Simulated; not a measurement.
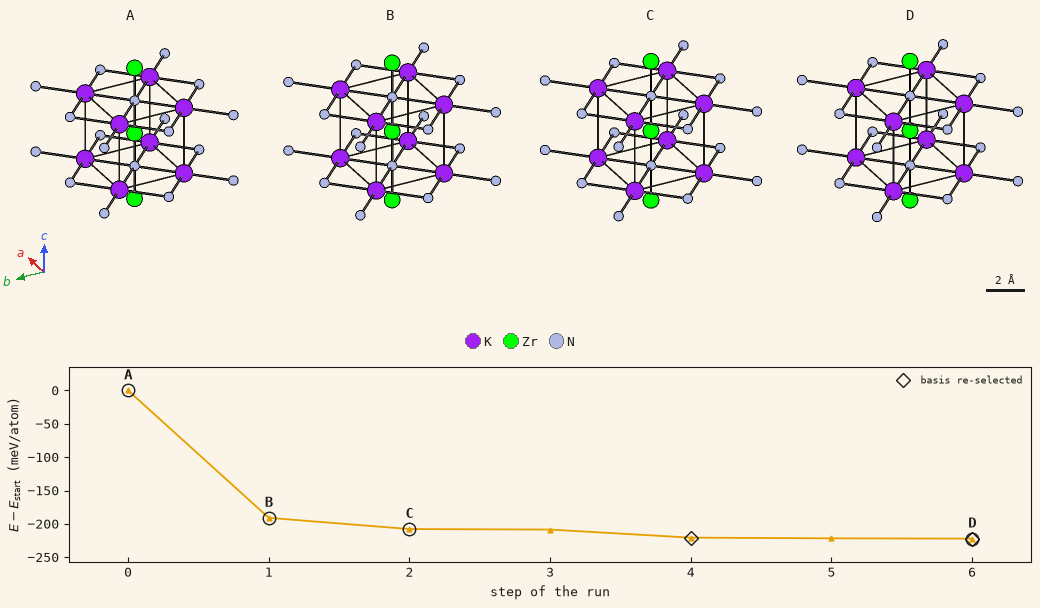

Frames of a relaxation of crystalline KZrN (a generated structure, set up in P4/mmm) (coarse preliminary run), marked on the history of the run. The picture is a ball-and-stick view of the cell of the calculation, seen from a free direction.

Computed with an electronic-structure code, DFT PBE, scalar-relativistic, plane waves, PAW. Set-up: plane-wave cutoff 420 eV; k-point mesh 4 × 4 × 4; occupations gaussian; smearing width 0.1 eV; no spin polarisation; cell and atoms relaxed; force threshold 0.04 eV/Å; at most 70 steps.

What happens along the run?

Answer. The atoms keep their places relative to the cell (all moves are under 0.005 Å). The volume changes by +26.6 %, with a = b 3.856 → 4.210 Å (+9.2 %), c 3.927 → 4.173 Å (+6.2 %). Among the contacts that change: K–Zr 3.360 → 3.635 Å, K–N 2.727 → 2.977 Å, N–Zr 1.964 → 2.086 Å. The space group stays P4/mmm (No. 123). Over 4 accepted moves (6 points after the start) the energy falls by 222 meV per atom. All forces vanish by symmetry, so only the cell relaxes. The pressure goes from 17.80 to 0.13 GPa. The SCF was repeated twice at an unchanged geometry on a basis and grid sized afresh for the cell, which shifted the energy by 12.1 meV per atom at most. The run took 9.6 s on 1 thread of Arm Neoverse V2, on a shared host, peak memory 0.33 GiB. Energy changes below include the shifts from bases selected anew. From step 0 to 1: volume +15.3 %, energy −191 meV per atom. From step 1 to 2: volume +5.8 %, energy −16.8 meV per atom. From step 2 to 6: volume +3.9 %, energy −14.4 meV per atom.

| step | E − E(0), meV/atom | pressure, GPa | volume, Å³/atom | note |
| --- | --- | --- | --- | --- |
| 0 | 0.00 | 17.80 | 19.466 |  |
| 1 | -190.97 | 4.26 | 22.438 |  |
| 2 | -207.78 | 0.65 | 23.734 |  |
| 3 | -208.57 | 0.02 | 24.141 |  |
| 4 | -220.68 | 0.60 | 24.141 | same geometry, new basis |
| 5 | -221.69 | 0.12 | 24.648 |  |
| 6 | -222.14 | 0.13 | 24.648 | same geometry, new basis |

Limits of the set-up: the k-point mesh may be coarse for a cell with partly filled bands.
